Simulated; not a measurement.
# Short-range order in amorphous Ge₄Sb₄NTe₁₀

Amorphous Ge₄Sb₄NTe₁₀ at 5.62 g/cm³. 76 atoms were held at 1600 K for 0.7 ps with the machine-learned potential MACE-MP-0b2 and cooled to 300 K within 2.7 ps, which gives the atoms little time to settle. After that the atoms were relaxed with PBE+D3(BJ) in the fixed cell. At this density PBE+D3(BJ) finds a pressure of −1.6 GPa: the cell would rather shrink. g(r) compares the number of pairs at each distance with that of a uniform spread of atoms, here smoothed by 0.07 Å. Other pairs aren't drawn.

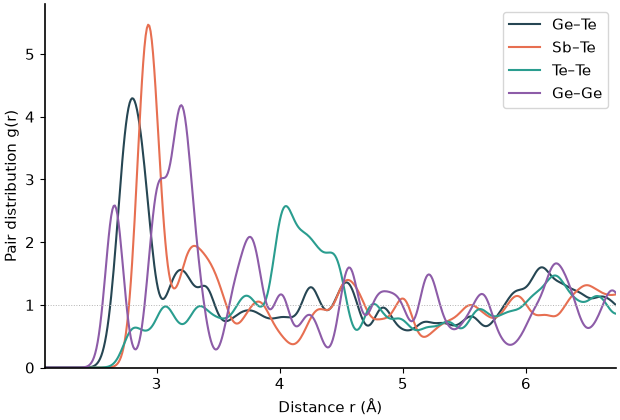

g(r) of Ge–Te peaks at 2.8 Å. The first shell has no sharp end: counted to 3.6 Å, a Ge atom has 3.5 Te neighbours on average, and 0.1 Å less or more makes that 3.3 or 3.8. Its N neighbours aren't counted here. g(r) of Sb–Te peaks at 2.9 Å. Counted to 4.1 Å, a Sb atom has 5.0 Te neighbours on average, and 0.1 Å less or more makes that 4.9 or 5.1. Its N neighbours aren't counted here. The curves end at 6.7 Å, half the width of the periodic box.

Values given without a source come from calculations.

Cost of the run (relaxation of atoms, PBE+D3(BJ), Ge4Sb4Te10N, 76 atoms, k-mesh 1×1×1, cutoff 420 eV): 21 min of wall time on 4 threads of Arm Neoverse V1, shared host.
